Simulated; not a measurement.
# What a change does: single-point calculation on AlH2SBrF2

System: AlH2SBrF2.
Method of run 1: RKS wB97M-V/def2-TZVPP.

The geometry comes from this level: PBE0-D4/def2-TZVP. Text and figures count atoms from 1; the logs count them from 0 in places.

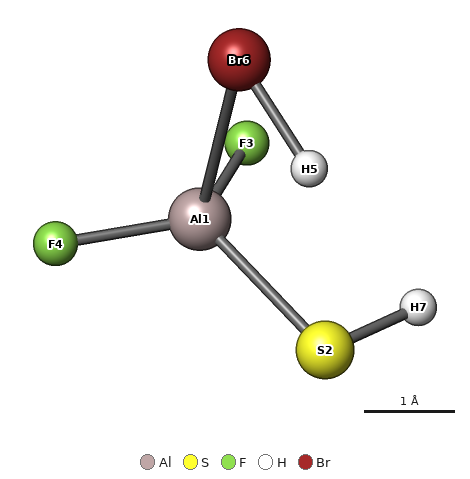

The structure (ball-and-stick view, seen at a tilt; atoms are numbered from 1 in the order of the input). Sticks mark near contacts. Bond lengths as drawn: Al–Br 2.67 Å, Al–F 1.64 Å, Al–S 2.21 Å, Br–H 1.46 Å and H–S 1.35 Å.

## The input, run 1
```yaml
crystal:
  periodic: [false, false, false]
  atoms:
    - {symbol: Al, position_ang: [-0.847088, -0.175171, 0.050940]}
    - {symbol: S, position_ang: [0.904876, -1.331199, -0.637971]}
    - {symbol: F, position_ang: [-1.578315, 0.822058, -1.031235]}
    - {symbol: F, position_ang: [-1.696797, -0.799052, 1.309372]}
    - {symbol: H, position_ang: [1.524903, 0.537154, 0.721889]}
    - {symbol: Br, position_ang: [0.700845, 1.559500, 1.359287]}
    - {symbol: H, position_ang: [0.991576, -0.613190, -1.772283]}
basis:
  gaussian: {orbitals: def2-TZVPP}
hamiltonian: {xc: {name: wB97M-V}}
```

Command:
```bash
dft run in.yaml --threads 8 --pin off --events-out ev --progress --plain --max-ram 19148MiB
```

Hardware: 8 threads of AMD EPYC, 31 GiB of memory available, shared host.

## Output (run 1)
```
Functional definition: wB97M-V
  parameter omega = 0.3/bohr
  parameter cx = 0.15
  parameter cx01 = 1.007
  parameter cx10 = 0.259
  parameter css00 = 0.443
  parameter css04 = -1.437
  parameter css10 = -4.535
  parameter css20 = -3.390
  parameter css43 = 4.278
  parameter cos00 = 1.000
  parameter cos10 = 1.358
  parameter cos20 = 2.924
  parameter cos21 = -8.812
  parameter cos60 = -1.390
  parameter cos61 = 9.142
  parameter b = 6.0
  parameter c = 0.01
  gx(w, u) = 1 - cx + cx01*u + cx10*w
  gss(w, u) = css00 + css04*u^4 + css10*w + css20*w^2 + css43*w^4*u^3
  gos(w, u) = cos00 + cos10*w + (cos20 + cos21*u)*w^2 + (cos60 + cos61*u)*w^6
  exchange = spin_sum(e_x_unif_sr(omega)*gx(b97_w, b97_u_x)) + cx*exact_x_sr(omega) + exact_x_lr(omega)
  correlation = spin_sum(e_c_pw_mod_same_spin*gss(b97_w, b97_u_same))
      + integral(e_c_pw_mod_opposite_spin*gos(b97_w_opposite, b97_u_opposite)) + vv10(b, c)
1401 factors; their error is unknown
255 factors; integrals over basis functions are off by at most 2.9e-5 eV
mean field evaluation 1: about -92943.1422 eV, gradient 5.1e1 eV
mean field evaluation 2: about -92942.3306 eV, gradient 6.4e1 eV
mean field evaluation 4: about -92947.4166 eV, gradient 1.4e0 eV
mean field evaluation 8: about -92947.6973 eV, gradient 3.0e-1 eV
mean field evaluation 16: about -92947.6974 eV, gradient 8.0e-5 eV
mean field -92947.69744212 eV, -3415.7648787857 hartree, gradient 8.0e-5 eV, S^2 0.000000; 0 other end points of the search recorded, 0 dependent functions left out
reference -92947.69749025 eV, -3415.7648805545 hartree; 42, 42 occupied and 180, 180 virtual orbitals, 1401 factors
Total energy: -92947.69749025 eV, -3415.7648805545 hartree
```

The input of run 2 differs as follows (lines with − go, lines with + come):
```diff
-    - {symbol: Al, position_ang: [-0.847088, -0.175171, 0.050940]}
-    - {symbol: S, position_ang: [0.904876, -1.331199, -0.637971]}
-    - {symbol: F, position_ang: [-1.578315, 0.822058, -1.031235]}
-    - {symbol: F, position_ang: [-1.696797, -0.799052, 1.309372]}
-    - {symbol: H, position_ang: [1.524903, 0.537154, 0.721889]}
-    - {symbol: Br, position_ang: [0.700845, 1.559500, 1.359287]}
-    - {symbol: H, position_ang: [0.991576, -0.613190, -1.772283]}
+    - {symbol: Al, position_ang: [-0.841317, -0.238451, -0.012665]}
+    - {symbol: S, position_ang: [0.793146, -1.469975, -0.776316]}
+    - {symbol: F, position_ang: [-1.568406, 0.846618, -1.014608]}
+    - {symbol: F, position_ang: [-1.674194, -0.802348, 1.287914]}
+    - {symbol: H, position_ang: [1.775109, 0.800677, 1.050328]}
+    - {symbol: Br, position_ang: [0.623802, 1.588240, 1.356836]}
+    - {symbol: H, position_ang: [0.891860, -0.724661, -1.891488]}
```

Predict how the results change.

With the same method and basis, run 2 lies 1.3 kcal/mol lower.

## Output (run 2)
```
Functional definition: wB97M-V
  parameter omega = 0.3/bohr
  parameter cx = 0.15
  parameter cx01 = 1.007
  parameter cx10 = 0.259
  parameter css00 = 0.443
  parameter css04 = -1.437
  parameter css10 = -4.535
  parameter css20 = -3.390
  parameter css43 = 4.278
  parameter cos00 = 1.000
  parameter cos10 = 1.358
  parameter cos20 = 2.924
  parameter cos21 = -8.812
  parameter cos60 = -1.390
  parameter cos61 = 9.142
  parameter b = 6.0
  parameter c = 0.01
  gx(w, u) = 1 - cx + cx01*u + cx10*w
  gss(w, u) = css00 + css04*u^4 + css10*w + css20*w^2 + css43*w^4*u^3
  gos(w, u) = cos00 + cos10*w + (cos20 + cos21*u)*w^2 + (cos60 + cos61*u)*w^6
  exchange = spin_sum(e_x_unif_sr(omega)*gx(b97_w, b97_u_x)) + cx*exact_x_sr(omega) + exact_x_lr(omega)
  correlation = spin_sum(e_c_pw_mod_same_spin*gss(b97_w, b97_u_same))
      + integral(e_c_pw_mod_opposite_spin*gos(b97_w_opposite, b97_u_opposite)) + vv10(b, c)
1401 factors; their error is unknown
255 factors; integrals over basis functions are off by at most 3.1e-5 eV
mean field evaluation 1: about -92943.0860 eV, gradient 5.2e1 eV
mean field evaluation 2: about -92942.4008 eV, gradient 6.4e1 eV
mean field evaluation 4: about -92947.4739 eV, gradient 1.5e0 eV
mean field evaluation 8: about -92947.7552 eV, gradient 3.0e-1 eV
mean field evaluation 16: about -92947.7552 eV, gradient 7.4e-5 eV
mean field -92947.75524752 eV, -3415.7670030951 hartree, gradient 7.4e-5 eV, S^2 0.000000; 0 other end points of the search recorded, 0 dependent functions left out
reference -92947.75529653 eV, -3415.7670048962 hartree; 42, 42 occupied and 180, 180 virtual orbitals, 1401 factors
Total energy: -92947.75529653 eV, -3415.7670048962 hartree
```

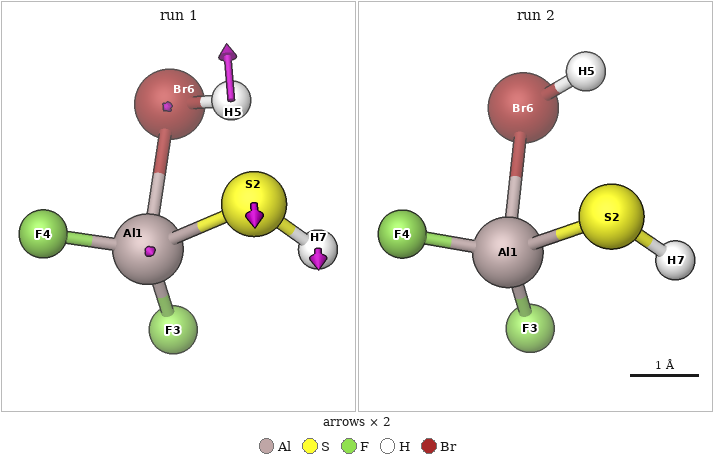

The two input geometries at one scale (ball-and-stick view, seen at a tilt). The pink arrows on the first give the shifts of the atoms after the best rigid fit, magnified 2 times. H5 moves most after the best rigid fit: 0.49 Å. By element the largest moves are H 0.49 Å, S 0.22 Å, Al 0.09 Å, Br 0.08 Å, F 0.03 Å. Among the contacts that change: Al1–Br6 2.668 → 2.713 Å, H5–Br6 1.460 → 1.428 Å, Al1–S2 2.209 → 2.184 Å.

## The two runs side by side

```tsv
quantity	run 1	run 2
outcome	converged	converged
total energy (hartree)	−3415.764881	−3415.767005
basis functions	222	222
wall time (shared host)	3.9 s	3.8 s
```
